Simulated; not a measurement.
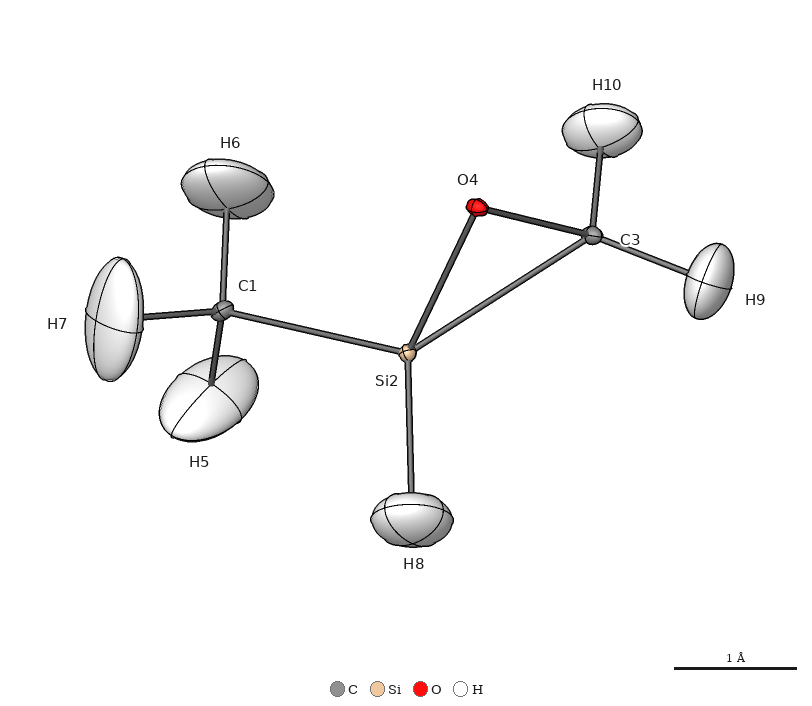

Displacement ellipsoids at the 50 % level, enlarged 1.5 times, from the internal vibrations of the free molecule (harmonic, no overall translation or rotation; no half-axis is drawn under 0.075 Å). Vibrations computed with RKS PBE0-D4/def2-TZVP. Temperature: 0 K (zero-point motion alone).

**Which atom moves most?**

H5, with U_eq = 0.0262 Å².

**Does H7 move more along its bond or across it?**

Across it: the root-mean-square amplitude is 0.079 Å along the bond and up to 0.227 Å across, since bending and torsion are softer than stretching.

Give the displacement parameters, one line for each set of equivalent atoms.

| atom | U_eq (Å²) | rms amplitudes (Å) |
| --- | --- | --- |
| C1 | 0.0014 | 0.030, 0.034, 0.046 |
| Si2 | 0.00072 | 0.020, 0.028, 0.032 |
| C3 | 0.0015 | 0.032, 0.034, 0.047 |
| O4 | 0.0012 | 0.027, 0.029, 0.044 |
| H5 | 0.0262 | 0.080, 0.142, 0.228 |
| H6 | 0.0249 | 0.077, 0.153, 0.213 |
| H7 | 0.0261 | 0.079, 0.143, 0.227 |
| H8 | 0.0172 | 0.090, 0.141, 0.154 |
| H9 | 0.0145 | 0.082, 0.131, 0.139 |
| H10 | 0.0144 | 0.079, 0.121, 0.150 |

Timing: the PBE0-D4/def2-TZVP vibrational analysis behind this (10 atoms in its input) took 2.3 min of wall time on 2 threads of Arm Neoverse V2. Launch command: `dft run in.yaml --threads 2 --pin off --events-out ev --progress --plain --max-ram 4352MiB`. The host was shared, and the program was a development build.
